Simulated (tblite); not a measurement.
**C₅H₁₃BSi: geometry relaxation (part 1 of 3)**

C₅H₁₃BSi, SMILES C=C[SiH2]CBCC, computed with GFN2-xTB geometry optimisation, gas phase (tblite 0.8.0).

It belongs to a series of runs on one base structure; here: H on B replaced by C2H5.

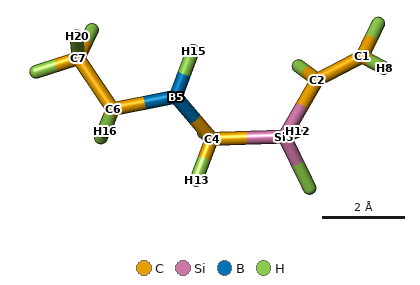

The structure as given in the input (stick view, seen at a tilt; atoms are numbered from 1 in the order of the input). Bond lengths as drawn: B–C 1.57 to 1.59 Å, B–H 1.21 Å, C–C 1.31 to 1.51 Å, C–H 1.08 to 1.13 Å, C–Si 1.84 to 1.87 Å and H–Si 1.45 to 1.49 Å.

Results in brief

- outcome: converged
- total energy: −550.5934 eV
- hardware: 1 CPU thread, shared host
- wall time: 3.4 s
- peak memory: 0.18 GiB

Input file
```
{"job": {"kind": "relax", "xc": "GFN2-xTB", "basis": "xTB"}, "charge": 0, "multiplicity": 1}
C     -3.555300     1.238600    -1.064400
C     -2.688400     0.736700    -0.218400
Si    -1.823800    -0.895600    -0.523300
C     -0.251100    -0.926400     0.426700
B      0.938100    -0.169800    -0.263100
C      2.404200    -0.565100     0.191400
C      3.330300     0.631200     0.255300
H     -3.838000     0.758300    -1.988200
H     -4.008800     2.201900    -0.788700
H     -2.470200     1.280200     0.688800
H     -2.705200    -1.956500     0.031900
H     -1.697600    -1.119500    -1.950400
H      0.065500    -1.992700     0.511200
H     -0.354100    -0.488100     1.459500
H      0.714500     0.905100    -0.769100
H      2.787400    -1.340200    -0.476800
H      2.358100    -1.033700     1.206600
H      2.880300     1.518000     0.704500
H      4.198900     0.329600     0.892800
H      3.710300     0.898700    -0.739100
```

The first line tells a small driver script what to run in tblite; the rest is the geometry in Å.

Run as:
```bash
OMP_NUM_THREADS=1 python <driver script> task.json out
```

The program's output
```
step      E/eV     max force
  0    -550.02932    1.646
  1    -550.18018    0.965
  2    -550.23680    0.644
  3    -550.28388    0.644
  4    -550.31660    0.325
  5    -550.32939    0.244
  6    -550.33988    0.262
  7    -550.34897    0.253
  8    -550.35544    0.182
  9    -550.35995    0.168
 10    -550.36363    0.160
 11    -550.36732    0.189
 12    -550.37110    0.178
 13    -550.37484    0.141
 14    -550.37853    0.138
 15    -550.38209    0.184
 16    -550.38506    0.174
 17    -550.38703    0.102
 18    -550.38833    0.080
 19    -550.38941    0.099
 20    -550.39035    0.081
 21    -550.39113    0.059
 22    -550.39192    0.070
 23    -550.39293    0.099
 24    -550.39436    0.135
 25    -550.39619    0.120
 26    -550.39824    0.104
 27    -550.40054    0.121
 28    -550.40320    0.143
 29    -550.40614    0.158
 30    -550.40926    0.130
 31    -550.41240    0.114
 32    -550.41527    0.141
 33    -550.41777    0.169
 34    -550.41976    0.125
 35    -550.42111    0.078
 36    -550.42094    0.189
 37    -550.42273    0.137
 38    -550.42353    0.071
 39    -550.42504    0.057
 40    -550.42623    0.093
 41    -550.42750    0.103
 42    -550.42928    0.097
 43    -550.43113    0.080
 44    -550.43244    0.087
 45    -550.43333    0.090
 46    -550.43422    0.087
 47    -550.43528    0.086
 48    -550.43653    0.103
 49    -550.43799    0.115
 50    -550.43970    0.118
 51    -550.44214    0.123
 52    -550.44444    0.127
 53    -550.44838    0.163
 54    -550.45232    0.155
 55    -550.45407    0.207
 56    -550.45726    0.121
 57    -550.45941    0.099
 58    -550.46421    0.106
 59    -550.46663    0.122
 60    -550.46993    0.157
 61    -550.47342    0.181
 62    -550.47864    0.191
 63    -550.48399    0.148
 64    -550.48288    0.268
 65    -550.49097    0.162
 66    -550.49419    0.176
 67    -550.50291    0.184
 68    -550.50713    0.207
 69    -550.51433    0.176
 70    -550.51905    0.208
 71    -550.52365    0.194
 72    -550.52711    0.231
 73    -550.53170    0.196
 74    -550.53594    0.124
 75    -550.53906    0.136
 76    -550.54120    0.108
 77    -550.54263    0.094
 78    -550.54381    0.085
 79    -550.54502    0.087
 80    -550.54626    0.076
 81    -550.54741    0.074
 82    -550.54844    0.065
 83    -550.54936    0.083
 84    -550.55030    0.069
 85    -550.55122    0.067
 86    -550.55219    0.075
 87    -550.55276    0.067
 88    -550.55336    0.059
 89    -550.55399    0.075
 90    -550.55467    0.058
 91    -550.55535    0.072
 92    -550.55605    0.055
 93    -550.55682    0.061
 94    -550.55753    0.054
 95    -550.55811    0.067
 96    -550.55857    0.065
 97    -550.55912    0.067
 98    -550.55974    0.060
 99    -550.56026    0.053
100    -550.56059    0.042
101    -550.56085    0.045
102    -550.56119    0.054
103    -550.56165    0.063
104    -550.56212    0.063
105    -550.56246    0.045
106    -550.56270    0.028
107    -550.56290    0.034
108    -550.56310    0.034
109    -550.56334    0.042
110    -550.56359    0.039
111    -550.56379    0.027
112    -550.56392    0.032
113    -550.56401    0.030
114    -550.56413    0.032
115    -550.56429    0.030
116    -550.56446    0.024
117    -550.56457    0.028
118    -550.56464    0.026
119    -550.56471    0.020
120    -550.56480    0.021
121    -550.56490    0.021
122    -550.56496    0.023
123    -550.56502    0.021
124    -550.56508    0.018
125    -550.56516    0.018
126    -550.56523    0.017
127    -550.56530    0.022
128    -550.56537    0.026
129    -550.56544    0.025
130    -550.56551    0.015
131    -550.56555    0.018
132    -550.56560    0.020
133    -550.56566    0.026
134    -550.56576    0.032
135    -550.56589    0.028
136    -550.56600    0.020
137    -550.56609    0.019
138    -550.56616    0.019
139    -550.56623    0.021
140    -550.56632    0.021
141    -550.56644    0.024
142    -550.56661    0.029
143    -550.56688    0.046
144    -550.56730    0.063
145    -550.56782    0.066
146    -550.56838    0.052
147    -550.56890    0.046
148    -550.56929    0.051
149    -550.56962    0.045
150    -550.56985    0.036
151    -550.57005    0.033
152    -550.57026    0.032
153    -550.57060    0.030
154    -550.57083    0.038
155    -550.57123    0.043
156    -550.57168    0.044
157    -550.57198    0.073
158    -550.57279    0.054
159    -550.57323    0.049
160    -550.57351    0.058
161    -550.57371    0.037
162    -550.57384    0.024
163    -550.57393    0.017
164    -550.57406    0.020
165    -550.57416    0.017
166    -550.57423    0.016
167    -550.57428    0.018
168    -550.57434    0.017
169    -550.57441    0.017
170    -550.57449    0.017
171    -550.57458    0.021
172    -550.57467    0.022
173    -550.57475    0.019
174    -550.57485    0.020
175    -550.57497    0.025
176    -550.57511    0.026
177    -550.57527    0.026
178    -550.57539    0.023
179    -550.57547    0.019
180    -550.57555    0.016
181    -550.57561    0.019
182    -550.57568    0.015
183    -550.57573    0.016
184    -550.57576    0.010
185    -550.57579    0.010
186    -550.57581    0.012
187    -550.57584    0.014
188    -550.57588    0.016
189    -550.57592    0.016
190    -550.57596    0.013
191    -550.57600    0.013
192    -550.57604    0.021
193    -550.57609    0.019
194    -550.57615    0.023
195    -550.57622    0.017
196    -550.57631    0.022
197    -550.57645    0.031
198    -550.57658    0.039
199    -550.57681    0.041
200    -550.57694    0.028
201    -550.57710    0.028
202    -550.57718    0.029
203    -550.57736    0.044
204    -550.57759    0.035
205    -550.57764    0.066
206    -550.57795    0.030
207    -550.57817    0.023
208    -550.57832    0.085
209    -550.57863    0.030
210    -550.57888    0.030
211    -550.57526    0.238
212    -550.57932    0.034
213    -550.57959    0.030
214    -550.57590    0.244
215    -550.58000    0.028
216    -550.58032    0.028
217    -550.57516    0.265
218    -550.58071    0.027
219    -550.58102    0.024
220    -550.57520    0.268
221    -550.58144    0.025
222    -550.58175    0.027
223    -550.57480    0.289
224    -550.58218    0.021
225    -550.58249    0.027
226    -550.57685    0.298
227    -550.58295    0.028
228    -550.58324    0.026
229    -550.58144    0.189
230    -550.58374    0.029
231    -550.58398    0.035
232    -550.58412    0.090
233    -550.58448    0.045
234    -550.58464    0.034
235    -550.58521    0.063
236    -550.58544    0.037
237    -550.58558    0.035
238    -550.58574    0.042
239    -550.58595    0.037
240    -550.58646    0.059
241    -550.58695    0.040
242    -550.58702    0.096
243    -550.58753    0.046
244    -550.58789    0.042
245    -550.58839    0.048
246    -550.58886    0.045
247    -550.58923    0.043
248    -550.58968    0.034
249    -550.58995    0.070
250    -550.59028    0.025
251    -550.59045    0.024
252    -550.59056    0.020
253    -550.59066    0.023
254    -550.59075    0.021
255    -550.59083    0.017
256    -550.59088    0.014
257    -550.59092    0.014
258    -550.59095    0.013
259    -550.59097    0.014
260    -550.59100    0.016
261    -550.59104    0.017
262    -550.59108    0.020
263    -550.59113    0.015
264    -550.59118    0.019
265    -550.59122    0.014
266    -550.59125    0.015
267    -550.59129    0.015
268    -550.59134    0.018
269    -550.59138    0.021
270    -550.59143    0.021
271    -550.59148    0.019
272    -550.59153    0.021
273    -550.59158    0.022
274    -550.59166    0.019
275    -550.59175    0.017
276    -550.59184    0.021
277    -550.59193    0.021
278    -550.59201    0.019
279    -550.59212    0.025
280    -550.59225    0.022
281    -550.59238    0.021
282    -550.59248    0.021
283    -550.59255    0.041
284    -550.59267    0.030
285    -550.59280    0.019
286    -550.59291    0.018
287    -550.59300    0.021
288    -550.59311    0.020
289    -550.59321    0.024
290    -550.59331    0.022
291    -550.59337    0.015
292    -550.59339    0.014
293    -550.59341    0.009
```

Trajectory as extended XYZ (Å, eV, eV/Å), 24 of the 294 frames kept, from step=0 to step=293
```
20
Properties=species:S:1:pos:R:3:forces:R:3 step=0 energy=-550.02932
C    -3.5553    1.2386   -1.0644   -0.6660   1.1640   0.1750
C    -2.6884    0.7367   -0.2184    0.4990  -0.5000   0.1270
Si   -1.8238   -0.8956   -0.5233   -1.5100  -0.2890   0.0680
C    -0.2511   -0.9264    0.4267    1.3950  -0.5950   0.6390
B     0.9381   -0.1698   -0.2631   -0.1280   1.1760   0.6750
C     2.4042   -0.5651    0.1914   -0.8680  -0.2370   0.2790
C     3.3303    0.6312    0.2553    1.4700  -0.1950   0.3030
H    -3.8380    0.7583   -1.9882    0.0100   0.1640   0.1270
H    -4.0088    2.2019   -0.7887   -0.1060  -0.4640  -0.6090
H    -2.4702    1.2802    0.6888    0.0200   0.0640   0.0640
H    -2.7052   -1.9565    0.0319    0.0620   0.0340  -0.1160
H    -1.6976   -1.1195   -1.9504    0.1330  -0.0800  -0.3360
H     0.0655   -1.9927    0.5112   -0.2650   0.6110   0.4830
H    -0.3541   -0.4881    1.4595    0.0090  -0.5920  -0.9490
H     0.7145    0.9051   -0.7691    0.2600  -0.7620   0.0000
H     2.7874   -1.3402   -0.4768    0.2640   0.0700   0.0640
H     2.3581   -1.0337    1.2066    0.0310   0.2170  -0.6980
H     2.8803    1.5180    0.7045   -0.0730  -0.2720  -0.0680
H     4.1989    0.3296    0.8928   -0.3950   0.5120  -0.5380
H     3.7103    0.8987   -0.7391   -0.1450  -0.0240   0.3090
20
Properties=species:S:1:pos:R:3:forces:R:3 step=13 energy=-550.37484
C    -3.5873    1.2959   -1.0492    0.0120  -0.0140  -0.0060
C    -2.7204    0.7359   -0.2204    0.0180  -0.0220  -0.0230
Si   -1.9026   -0.9405   -0.5144   -0.0160  -0.0290  -0.1060
C    -0.2400   -0.9726    0.4041   -0.0520  -0.0330   0.0410
B     0.9425   -0.1274   -0.1756   -0.0290   0.0810   0.1120
C     2.4128   -0.5358    0.2167    0.0710  -0.0100   0.0470
C     3.4054    0.6276    0.2689    0.1020   0.0940  -0.0150
H    -3.8634    0.8096   -1.9699   -0.0430  -0.0100  -0.0390
H    -4.0624    2.2493   -0.8684    0.0520  -0.0020   0.0400
H    -2.4592    1.2656    0.6890   -0.0410   0.0200   0.0100
H    -2.7664   -2.0107    0.0141   -0.0170   0.0080   0.0090
H    -1.7031   -1.1563   -1.9535   -0.0280  -0.0200  -0.0170
H     0.0801   -1.9981    0.5995   -0.0810  -0.0150   0.0150
H    -0.4422   -0.5493    1.3933    0.0440  -0.0010   0.0270
H     0.7446    0.8492   -0.7886   -0.0220   0.0510  -0.0600
H     2.7797   -1.2855   -0.4895    0.0450  -0.0280  -0.0390
H     2.4107   -1.0391    1.1861    0.0250  -0.0370   0.0620
H     2.9443    1.4959    0.7305   -0.0170   0.0460   0.0600
H     4.2977    0.3850    0.8425    0.0100  -0.1200   0.0060
H     3.7243    0.9123   -0.7280   -0.0330   0.0410  -0.1240
20
Properties=species:S:1:pos:R:3:forces:R:3 step=25 energy=-550.39619
C    -3.5935    1.2989   -1.0674   -0.0190  -0.0010  -0.0360
C    -2.7288    0.7156   -0.2528   -0.0130   0.0630   0.0060
Si   -1.9064   -0.9570   -0.5421   -0.0680   0.0250   0.0960
C    -0.2654   -0.9768    0.4229    0.1030   0.0110   0.0170
B     0.9355   -0.1234   -0.1240    0.0720   0.0580   0.0130
C     2.4251   -0.5139    0.2445    0.0130  -0.0060   0.0000
C     3.4364    0.6404    0.2628   -0.0110  -0.0050  -0.0290
H    -3.8987    0.8354   -1.9919    0.0180   0.0010  -0.0130
H    -4.0414    2.2612   -0.8608    0.0160  -0.0400   0.0130
H    -2.4738    1.2384    0.6627    0.0210   0.0070   0.0090
H    -2.7849   -2.0061    0.0057   -0.0040  -0.0290   0.0010
H    -1.7267   -1.1981   -1.9752    0.0460  -0.0170  -0.0630
H     0.0295   -2.0063    0.6285    0.0510  -0.0610  -0.0350
H    -0.4702   -0.5613    1.4153   -0.0710   0.0540  -0.0210
H     0.7422    0.8452   -0.7588   -0.0410   0.0030   0.0230
H     2.7734   -1.2495   -0.4893   -0.0260  -0.0460   0.0250
H     2.4691   -1.0258    1.2094   -0.0260  -0.0320   0.0100
H     3.0312    1.4950    0.8012    0.0410  -0.0270   0.0180
H     4.3666    0.3400    0.7450   -0.0410  -0.0070  -0.0110
H     3.6759    0.9587   -0.7487   -0.0610   0.0490  -0.0230
20
Properties=species:S:1:pos:R:3:forces:R:3 step=38 energy=-550.42353
C    -3.5841    1.2963   -1.1073   -0.0020  -0.0030  -0.0050
C    -2.7115    0.7082   -0.3052   -0.0090  -0.0050   0.0220
Si   -1.8911   -0.9720   -0.5594    0.0660  -0.0060  -0.0200
C    -0.2677   -0.9751    0.4437   -0.0030   0.0080   0.0220
B     0.9214   -0.0824   -0.0520    0.0000  -0.0020   0.0380
C     2.4120   -0.5047    0.2733   -0.0060   0.0170  -0.0080
C     3.4444    0.6257    0.2281   -0.0120  -0.0070  -0.0170
H    -3.8876    0.8650   -2.0462    0.0060  -0.0680  -0.0210
H    -4.0418    2.2432   -0.8632    0.0070   0.0460  -0.0340
H    -2.4631    1.2276    0.6137    0.0190  -0.0030   0.0460
H    -2.7667   -2.0105    0.0110   -0.0380  -0.0200  -0.0210
H    -1.6684   -1.2577   -1.9834    0.0000   0.0170   0.0250
H     0.0468   -1.9987    0.6577   -0.0200   0.0100  -0.0160
H    -0.5362   -0.5530    1.4181   -0.0040  -0.0080   0.0240
H     0.6946    0.9275   -0.6064    0.0430   0.0110   0.0250
H     2.7160   -1.2790   -0.4412   -0.0300   0.0270  -0.0170
H     2.4733   -0.9904    1.2532   -0.0190   0.0030  -0.0290
H     3.1975    1.3940    0.9574   -0.0020  -0.0050   0.0150
H     4.4441    0.2559    0.4493    0.0130  -0.0140   0.0070
H     3.4631    1.0910   -0.7538   -0.0080   0.0000  -0.0370
20
Properties=species:S:1:pos:R:3:forces:R:3 step=51 energy=-550.44214
C    -3.5488    1.2660   -1.1460   -0.0010   0.0030   0.0170
C    -2.7016    0.7056   -0.2966   -0.0160  -0.0270  -0.0260
Si   -1.8765   -0.9735   -0.5448   -0.0190   0.0390  -0.0160
C    -0.2855   -0.9523    0.5032    0.0010  -0.0290   0.0350
B     0.8890   -0.0181    0.0516    0.0360  -0.0310   0.0170
C     2.3821   -0.4945    0.2736    0.0230   0.0560   0.0010
C     3.4445    0.6070    0.1888    0.0160   0.0290  -0.0500
H    -3.8376    0.7742   -2.0634    0.0460   0.0350   0.0480
H    -3.9985    2.2345   -0.9764    0.0040  -0.0290   0.0110
H    -2.4510    1.2372    0.6179   -0.0530   0.0310  -0.1070
H    -2.7800   -2.0341   -0.0599    0.0320   0.0080   0.0140
H    -1.5955   -1.2247   -1.9651    0.0120   0.0110   0.0100
H     0.0489   -1.9747    0.6772    0.0450  -0.0570   0.0030
H    -0.5852   -0.5841    1.4885   -0.0460   0.0350   0.0230
H     0.6672    1.0396   -0.4132   -0.0050  -0.0570   0.0710
H     2.6069   -1.2639   -0.4772   -0.0100   0.0940   0.0030
H     2.4896   -1.0099    1.2345   -0.0200   0.0160  -0.0350
H     3.3315    1.3195    1.0065   -0.0130  -0.1050  -0.0250
H     4.4537    0.1959    0.2298   -0.0540   0.0020   0.0350
H     3.3417    1.1610   -0.7416    0.0210  -0.0250  -0.0310
```

Hardware used: one thread of Arm Neoverse N1. The machine was shared with other jobs.
